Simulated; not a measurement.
## Electronic structure of BGeHO (SMILES [BH]1[O][Ge]1) in real space

The calculation's input:

```
crystal:
  periodic: [false, false, false]
  atoms:
    - {symbol: B, position_ang: [-0.496834, -0.519885, 0.582577]}
    - {symbol: Ge, position_ang: [0.350923, 0.730895, -0.779505]}
    - {symbol: O, position_ang: [-0.981130, 0.719689, 0.647047]}
    - {symbol: H, position_ang: [-0.778178, -1.485058, 1.235441]}
basis:
  gaussian:
    orbitals: def2-TZVPD
hamiltonian:
  xc: {name: PBE0}
output: {forces: true, orbitals: {seedname: orbitals}}
```

Launched as:

```sh
dft run input.yaml --threads 1 --pin off --max-ram 2610MiB --events-out events.jsonl --progress --plain --runs-dir runs
```

Geometry: PBE0-D3(BJ)/pcseg-1.

Theory: isolated molecule in a Gaussian basis; Kohn-Sham density functional theory, functional PBE0.

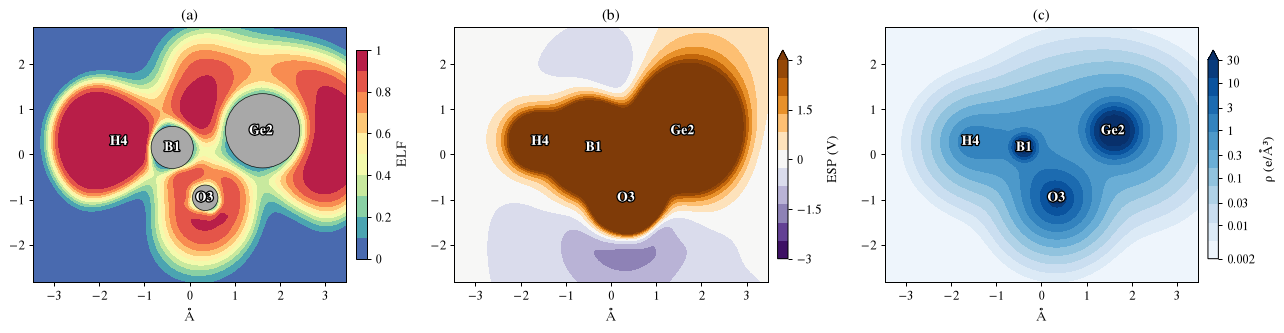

Figure 1. (a) ELF; (b) electrostatic potential; (c) electron density on the molecular plane. Grey discs cover the atomic cores in the ELF map.

> What does the map show?

The section cuts through B, Ge, O and H sites.
B–O (1.33 Å): ρ is about 2.3 e/Å³ halfway; the ELF peaks at about 0.85 between the atoms: a polar covalent bond.
Ge–O (1.95 Å): ρ is about 0.69 e/Å³ halfway; the ELF peaks at about 0.80 in the valence shell of O, 0.6 Å from its nucleus, and is about 0.30 at the midpoint.
Ge–B (2.03 Å): ρ is about 0.66 e/Å³ halfway; the ELF peaks at about 0.65 in the valence shell of B, 0.8 Å from its nucleus, and is about 0.50 at the midpoint.
B–H (1.20 Å): ρ is about 1.2 e/Å³ halfway; the ELF climbs to about 1 towards the hydrogen, as it does in any bond to H (a covalent bond by its length).
The ELF also peaks beside O3, away from the bonds: lone-pair regions.
In this plane, outside the dense part of the molecule, the potential is most negative (−1.6 V) near O3.

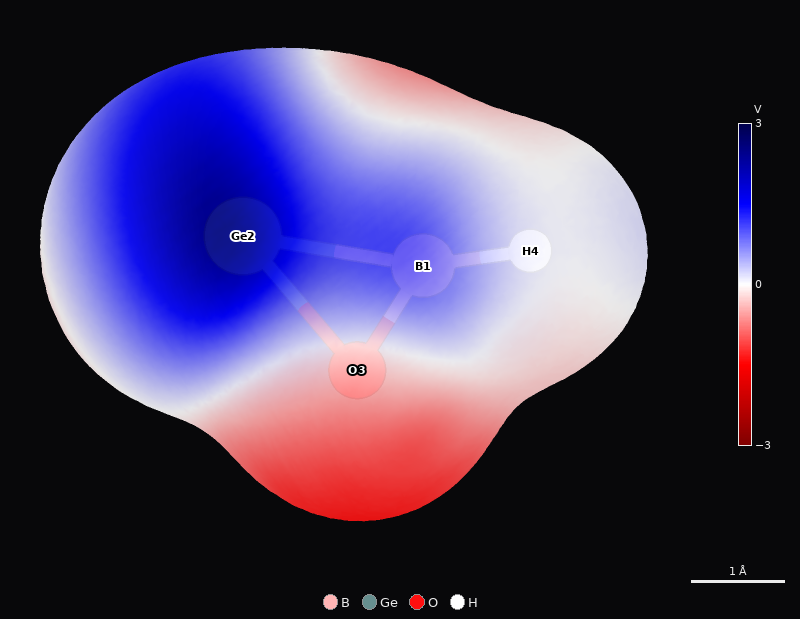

Figure 2. The electrostatic potential painted on the density surface at 0.002 e/bohr³, seen at a tilt; the colour scale runs from red (negative) to blue (positive).

> Which sites attract a positive test charge, and which a negative one?

A positive charge is drawn to the negative regions and a negative charge to the positive ones. The most negative region (about −1.4 V, or −32 kcal/mol for a unit charge) lies over O3, the most positive (about +2.5 V, or +58 kcal/mol for a unit charge) over Ge2. O3 is a likely acceptor of a hydrogen bond.

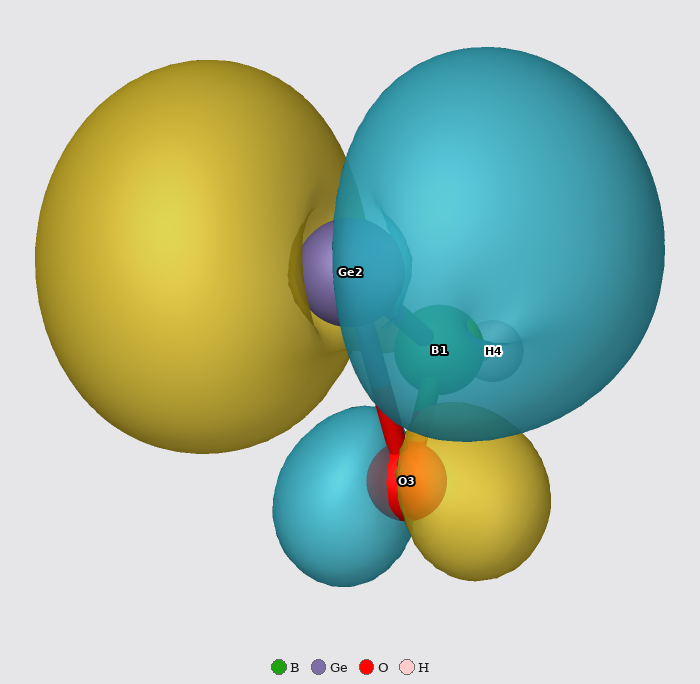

Figure 3. The LUMO at ±0.08 Å⁻³ᐟ² (yellow and cyan are the two phases), seen at an oblique angle.

> Where does this orbital lie, and at what energy?

It lies mainly on Ge2 (about 80 %) and O3 (about 10 %); it changes sign across the molecular plane (π type); π-antibonding (a node) across B1–O3. Its energy is −2.90 eV.

Time and hardware: the run behind this (4 atoms in its input) took 4.5 s on one thread of Arm Neoverse V2. The host was shared with other jobs. The program was a development build.
